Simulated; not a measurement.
## Single-point calculation, with input and output: Zn$_{3}$AsP

- system: Zn$_{3}$AsP (5 atoms in the cell)
- method: DFT PBEsol, scalar-relativistic, plane waves, PAW, no spin polarisation

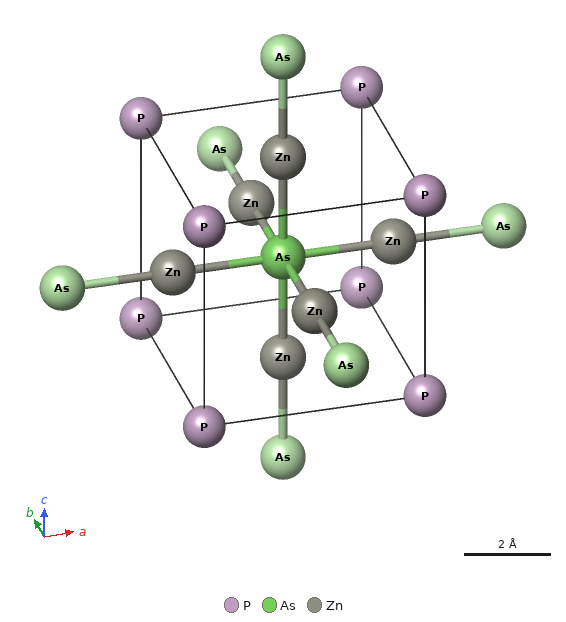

Fig. 1: The input geometry (ball-and-stick view of the cell of the calculation, seen at an oblique angle; neighbours outside the cell are drawn fainter).

Results in brief

| quantity | value |
| --- | --- |
| outcome | converged |
| space group (tolerance 0.01 Å) | Pm-3m (221) |
| electrons treated | 56 |
| free energy | −15390.3841 eV |
| Fermi energy | 3.395 eV |
| gap on the k-point mesh | none (metallic) |
| pressure | −8.76 GPa |
| largest force (length of the vector) | under 0.001 eV/Å |
| hardware | 1 thread of an Arm (aarch64) CPU, shared host |
| wall time | 8.2 s |
| peak memory | 0.43 GiB |

The cell is under a tension of 8.8 GPa at this level, so it is not at its equilibrium volume.

Input file
```yaml
crystal:
  lattice:
    - [5.3460163799, 0.0, 0.0]
    - [0.0, 5.3460163799, 0.0]
    - [0.0, 0.0, 5.3460163799]
  atoms:
    - { symbol: P, position: [0.0, 0.0, 0.0] }
    - { symbol: As, position: [0.5, 0.5, 0.5] }
    - { symbol: Zn, position: [0.5, 0.5, 0.0] }
    - { symbol: Zn, position: [0.5, 0.0, 0.5] }
    - { symbol: Zn, position: [0.0, 0.5, 0.5] }
basis:
  ecutwfc: 420
kpoints:
  mp_grid: { grid: [4, 4, 4] }
hamiltonian:
  xc: pbesol
scf:
  occupations: { method: gaussian, width: 0.05 }
output:
  forces: true
  stress: true
  eigenvalues: true
```

Command:
```bash
dft run input.yaml --threads 1 --pin off --max-ram 1228MiB --backend cpu --events-out ev --progress --plain --runs-dir out
```

What the program printed
```
Engine: dft, aarch64-unknown-linux-gnu
Pseudopotentials: kind: paw
Pseudopotential: P, paw, valence charge 5, recommended cutoff 420 eV (normal), P.paw
Pseudopotential: As, paw, valence charge 15, recommended cutoff 420 eV (normal), As.paw
Pseudopotential: Zn, paw, valence charge 12, recommended cutoff 420 eV (normal), Zn.paw
Functional definition: PBEsol
  exchange = pbesol_x
  correlation = pbesol_c
Crystal: 5 atoms, lattice volume = 152.789 Å³
Basis set: ecut = 420 eV, 2945 PW (Γ), exchange–correlation on 72×72×72 points (8 copies of the dense FFT grid, shifted against one another)
Bands: 34, of which v1, the nominal top of the filled ones, is band 28 counted from 1 (27 counted from 0)
Symmetry: 48 space group operations
Space group: Pm-3m (ITA 221), of the structure as read, at distance tolerance 5.3e-5 Å
k-points: 10 of 64
Non-local potential: P, projectors of the file, l = 0: 2, l = 1: 2, l = 2: 2
Non-local potential: As, projectors of the file, l = 0: 2, l = 1: 2, l = 2: 3, l = 3: 1
Non-local potential: Zn, projectors of the file, l = 0: 2, l = 1: 2, l = 2: 3, l = 3: 1
PAW form: soft (Blöchl's): semilocal exchange-correlation on the pseudo side does not see the compensation charge
PAW frozen core: P, regenerated for the run's functional, and the local potential with it (the file was generated under x = pbe(κ = 0.804, μ = 0.2195149727645171), c = pbe(β = 0.06672455060314922))
PAW frozen core: As, regenerated for the run's functional, and the local potential with it (the file was generated under x = pbe(κ = 0.804, μ = 0.2195149727645171), c = pbe(β = 0.06672455060314922))
PAW frozen core: Zn, regenerated for the run's functional, and the local potential with it (the file was generated under x = pbe(κ = 0.804, μ = 0.2195149727645171), c = pbe(β = 0.06672455060314922))
PAW one-centre angular grid: P, 110 points (default); XC on 64 Gauss nodes
PAW one-centre angular grid: As, 590 points (default); XC on 64 Gauss nodes
PAW one-centre angular grid: Zn, 590 points (default); XC on 64 Gauss nodes
Initial density: superposition of atomic densities (neutral atoms: chi_scale 0, normalization atom), corrected by the library's trained network
Initial wavefunctions: pseudopotential atomic-orbital guess
Functional: x = pbesol(κ = 0.804, μ = 0.12345679012345678), c = pbesol(β = 0.046)
SCF iter   1: F=—  HF=-15390.392257 eV  |F-HF|=—  |Δ(HF+E_count)|=         —  Δρ=2.84e-3  dr2=3.17e-2  ethr=1.77e-3  ⟨swp⟩=7.4  Hψ=1619  notcnv=0
preconditioner: auto → LDOS  [metal: Δε(μ)=0.013 eV  Ē_g=8.180 eV  σ=0.050 eV  W_gap=0.14  n_scr=26 (ndim 8)  ℏωp=20.4 eV  f_vac=0.011  D(μ)=19.93/eV (n_scr^D=304)  β→1.0]
SCF iter   2: F=—  HF=-15390.388897 eV  |F-HF|=—  |Δ(HF+E_count)|=   3.36e-3  Δρ=3.20e-3  dr2=2.96e-2  ethr=5.66e-5  ⟨swp⟩=2.1  Hψ=672  notcnv=0  defer=4
SCF iter   3: F=—  HF=-15390.386437 eV  |F-HF|=—  |Δ(HF+E_count)|=   2.46e-3  Δρ=2.49e-3  dr2=1.64e-2  ethr=5.28e-5  ⟨swp⟩=2.0  Hψ=573  notcnv=0  defer=4
SCF iter   4: F=—  HF=-15390.384845 eV  |F-HF|=—  |Δ(HF+E_count)|=   1.59e-3  Δρ=1.39e-3  dr2=8.76e-3  ethr=2.92e-5  ⟨swp⟩=2.0  Hψ=562  notcnv=0  defer=4
SCF iter   5: F=—  HF=-15390.384432 eV  |F-HF|=—  |Δ(HF+E_count)|=   4.13e-4  Δρ=7.15e-4  dr2=2.74e-3  ethr=1.56e-5  ⟨swp⟩=2.0  Hψ=594  notcnv=0  defer=4
SCF iter   6: F=—  HF=-15390.384079 eV  |F-HF|=—  |Δ(HF+E_count)|=   3.53e-4  Δρ=3.03e-4  dr2=5.24e-4  ethr=4.89e-6  ⟨swp⟩=2.0  Hψ=564  notcnv=0  defer=4
SCF iter   7: F=—  HF=-15390.384015 eV  |F-HF|=—  |Δ(HF+E_count)|=   6.39e-5  Δρ=1.04e-4  dr2=5.69e-5  ethr=9.35e-7  ⟨swp⟩=1.9  Hψ=345  notcnv=0  defer=4
SCF iter   8: F=—  HF=-15390.384110 eV  |F-HF|=—  |Δ(HF+E_count)|=   9.45e-5  Δρ=2.22e-5  dr2=2.05e-6  ethr=1.02e-7  ⟨swp⟩=2.0  Hψ=380  notcnv=0  defer=4
SCF iter   9: F=-15390.384110 eV  HF=-15390.384110 eV  |F-HF|=5.25e-9  |Δ(HF+E_count)|=   2.37e-8  Δρ=3.55e-6  dr2=2.57e-8  ethr=1.79e-10  ⟨swp⟩=7.4  Hψ=1762  notcnv=0
SCF 1 converged in 9 iterations: F = -15390.384110 eV  dr2 = 2.57e-8
  greatest PAW one-centre occupation: 0.999 electrons in one spin orbital (limit 2), on the As atom at site 1 (counted from 0), in its partial waves of l = 2
```

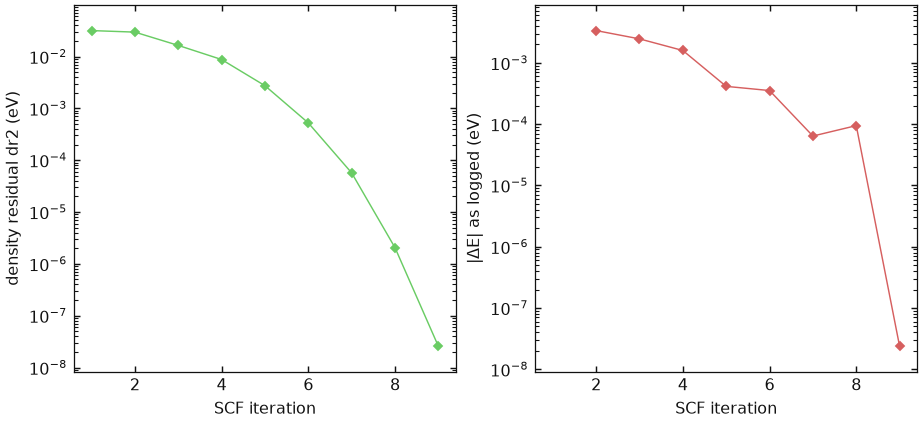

Fig. 2: Convergence of the self-consistent field: density residual dr2 and size of the energy change against the SCF iteration. The residual falls at every step.

```
SCF converged after 9 iterations
Free energy (F): -15390.384110 eV
Harris-Foulkes:  -15390.384110 eV  (|F-HF|=5.25e-9)
Internal energy: -15390.358369 eV  (E = F + TS)
E sigma→0 (E₀):  -15390.371240 eV
Entropy (-TS):   -0.025741 eV (-5.148 meV/atom)
Fermi energy:    3.395215 eV
--- Per-component energies (eV) ---
  E_band       = -437.600214
  E_kinetic    = 547.672424
  E_local      = -9114.972059  (includes V_loc(G=0)·N_el)
  E_nonlocal   = 1214.232373
  E_hartree    = 4082.669815
  E_xc         = -532.407722
  E_vxc        = -278.267475  (∫ρ·V_xc dr)
  E_paw        = -7723.130390  (= ΣΔE_a)
  E_vpaw       = -971.598679  (= ΣTr[D̂ρ^β])
  E_aug_tail   = -0.001116  (compensation charges beyond the density's cutoff)
  E_ewald      = -3867.826283
  E_core_change = 3.404590  (= ΣΔE_core)
  E_smearing   = -0.025741  (= −TS)
  E_closure    = 0.000000  (closes the sum)
  Σ components = -15390.384110   (vs F -15390.384110, Δ=0.00e0)
--- Forces (eV/Å), atoms counted from 1 ---
  atom   1  P     -0.00000000    -0.00000000     0.00000000
  atom   2  As     0.00000000    -0.00000000     0.00000000
  atom   3  Zn    -0.00000000     0.00000000     0.00000000
  atom   4  Zn    -0.00000000    -0.00000000     0.00000000
  atom   5  Zn     0.00000000     0.00000000    -0.00000000
  max |Σ_I F_I| component: 4.61e-29 eV/Å
--- Stress (GPa, compression-positive) ---
       -8.755963      -0.000000       0.000000
       -0.000000      -8.755963      -0.000000
        0.000000       0.000000      -8.755963
  P = ⅓ Tr σ = -8.7560 GPa (-87.560 kbar)
--- Band table (eV; the first three rows and the last of 10) ---
  k-point 0: bands = ["-32.4646", "-32.4646", "-32.4575", "-32.4575", "-32.4575", "-7.9736", "-4.8615", "-3.5179", "-3.5179", "-3.5179", "-3.4590", "-3.4590", "-3.4350", "-3.4350", "-3.3867", "-3.3867", "-3.3867", "-3.3420", "-3.3406", "-3.3406", "-3.3406", "-3.0591", "0.4817", "0.4817", "0.4817", "1.8812", "2.0233", "2.0233", "3.4727", "3.4727", "3.4727", "8.3381", "8.3381", "8.3381"]
  k-point 1: bands = ["-32.4646", "-32.4645", "-32.4575", "-32.4575", "-32.4575", "-7.8885", "-4.8416", "-3.5502", "-3.5147", "-3.5010", "-3.5010", "-3.4584", "-3.4325", "-3.4219", "-3.3921", "-3.3921", "-3.3896", "-3.3727", "-3.3727", "-3.3520", "-3.3406", "-3.1565", "-0.4441", "0.6294", "0.6294", "1.3636", "2.1159", "3.3797", "3.3797", "3.8300", "4.3549", "7.1661", "7.5687", "7.5687"]
  k-point 2: bands = ["-32.4646", "-32.4644", "-32.4575", "-32.4575", "-32.4575", "-7.7957", "-4.8307", "-3.6808", "-3.5112", "-3.4579", "-3.4568", "-3.4568", "-3.4427", "-3.4427", "-3.4303", "-3.4022", "-3.3927", "-3.3863", "-3.3863", "-3.3685", "-3.3406", "-3.2285", "-0.8534", "0.7974", "0.7974", "1.0034", "2.2197", "3.2445", "3.2445", "4.7902", "6.5003", "6.5533", "7.4241", "7.4241"]
  k-point 9: bands = ["-32.4643", "-32.4643", "-32.4575", "-32.4575", "-32.4575", "-7.4281", "-4.7304", "-3.7805", "-3.7805", "-3.7805", "-3.4435", "-3.4435", "-3.4435", "-3.4274", "-3.4274", "-3.4274", "-3.3725", "-3.3725", "-3.3613", "-3.3468", "-3.3468", "-3.3468", "-0.6118", "-0.6118", "-0.6118", "2.1359", "2.1359", "2.1359", "6.8091", "6.8091", "6.8091", "6.8372", "6.8372", "6.8372"]
```

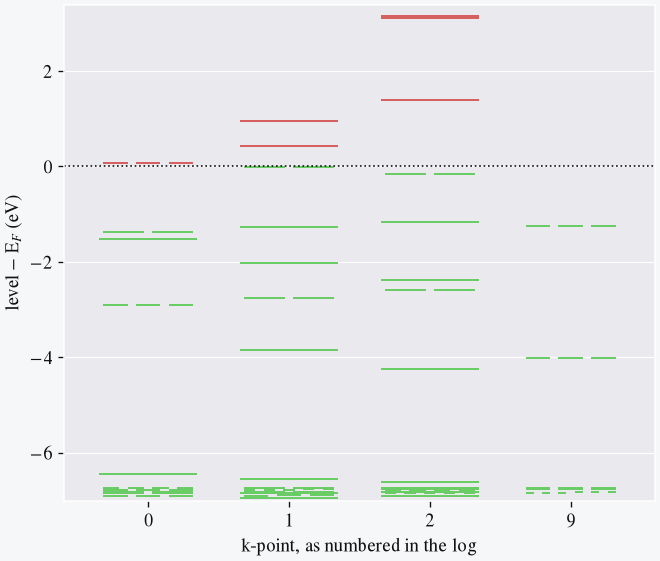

Fig. 3: Kohn–Sham levels near the Fermi level (dotted) at the few k-points that the log prints; levels within 0.02 eV of each other stand side by side. The system is metallic on the full mesh.
